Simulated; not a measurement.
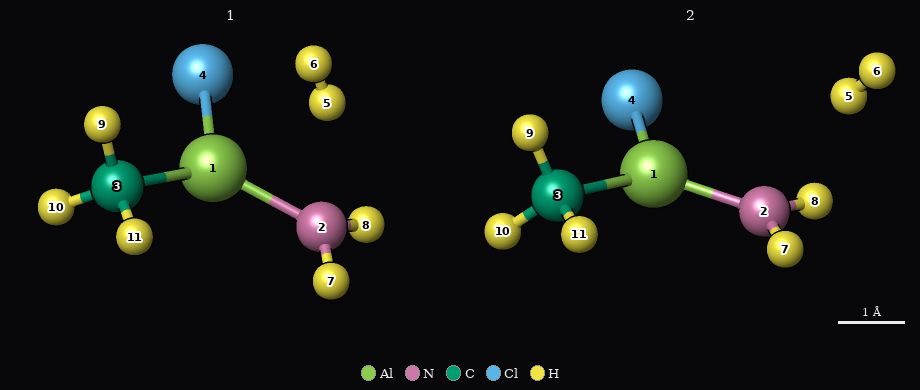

Two geometries of CH7AlClN, drawn at one scale. One is the start of a relaxation, the other its converged end. Style: ball-and-stick. Shown at a tilt.

Computed with RKS PBE/6-31G*. Settings: no spin polarisation; force threshold 0.03 eV/Å; at most 50 steps.

Question: Which of the two is the end point?

Answer: Structure 2 is the relaxed one. The run was meant to prepare an end point of a later path (reaction) calculation, from a guessed geometry; whether the relaxed structure still is that end point isn't judged here. The atom that moves furthest after the best rigid fit is H6 (1.64 Å). By element the largest moves are H 1.64 Å, Cl 0.69 Å, C 0.36 Å, N 0.35 Å, Al 0.33 Å. Near-neighbour distances that change, for instance: Al1–N2 1.870 → 1.787 Å, H5–H6 0.700 → 0.753 Å. Among the angles between lasting bonds that change: Al1–N2–H8 122.0° → 124.5°, Al1–N2–H7 122.5° → 124.7°. The energy falls by 0.232 eV in 20 accepted moves (22 points after the start). Largest force component: 2.1 eV/Å at the start, 0.0091 eV/Å at the end. The line search rejected the trial steps at points 3, 10 of the run, counted from 0.

Limits of the set-up: the start holds two separate molecules, 2.3 Å apart at their closest, whose relative position is a soft coordinate and is computed without a dispersion correction.

Cost: the PBE/6-31G* relaxation behind this (11 atoms in its input) took 57 s on 2 threads of Intel Xeon Platinum 8259CL (Skylake/Cascade Lake), with a peak memory of 0.17 GiB. Command: `dft run input.yaml --threads 2 --pin off --max-ram 3072MiB --backend cpu --events-out ev --progress --plain --runs-dir out`. The host was shared, and the program was a development build.
